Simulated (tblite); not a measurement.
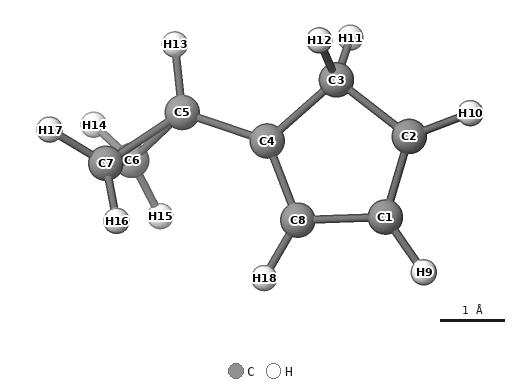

Figure 1. The structure (ball-and-stick view, seen at a tilt; atoms are numbered from 1 in the order of the input).

Nudged elastic band, with input and output: C₈H₁₀

The run: nudged elastic band of C₈H₁₀, SMILES C1=CCC(C2CC2)=C1. Method and program: GFN2-xTB climbing-image nudged elastic band, gas phase (tblite 0.8.0).

Input file:
```
{"job": {"kind": "neb", "xc": "GFN2-xTB", "basis": "xTB", "atoms": [2, 3, 4, 5], "turn": 120}, "charge": 0, "multiplicity": 1}
C      2.331725    -0.672651    -0.029628
C      2.517542     0.650270    -0.125410
C      1.190107     1.331619    -0.179590
C      0.220180     0.188726    -0.096842
C     -1.231100     0.400254    -0.110844
C     -2.139540    -0.596603    -0.787755
C     -2.138419    -0.492162     0.699614
C      0.916694    -0.961496    -0.011459
H      3.095050    -1.428879     0.027294
H      3.451162     1.181014    -0.161570
H      1.063280     1.899554    -1.103772
H      1.055933     2.030760     0.648451
H     -1.521687     1.442254    -0.183770
H     -2.991140    -0.219687    -1.333741
H     -1.678101    -1.461470    -1.238348
H     -1.676470    -1.285462     1.266308
H     -2.989789    -0.042881     1.188164
H      0.515815    -1.956843     0.061256
```

The first line tells a small driver script what to run in tblite; the rest is the geometry in Å.

Hardware: 1 CPU thread, shared host.

Run as:
```bash
OMP_NUM_THREADS=1 python <driver script> task.json out
```

Output:
```
image   E - E0 / eV
  0       0.0000
  1       0.0194
  2       0.0482
  3       0.0687
  4       0.0908
  5       0.0984
  6       0.0673
  7       0.0228
  8       0.0012
```

Key numbers:

| quantity | value |
| --- | --- |
| outcome | converged |
| forward barrier | 0.098 eV |
| wall time | 9.2 s |
| peak memory | 0.18 GiB |

Hardware used: one thread of Intel Xeon at 2.5 GHz. The machine was shared with other jobs.
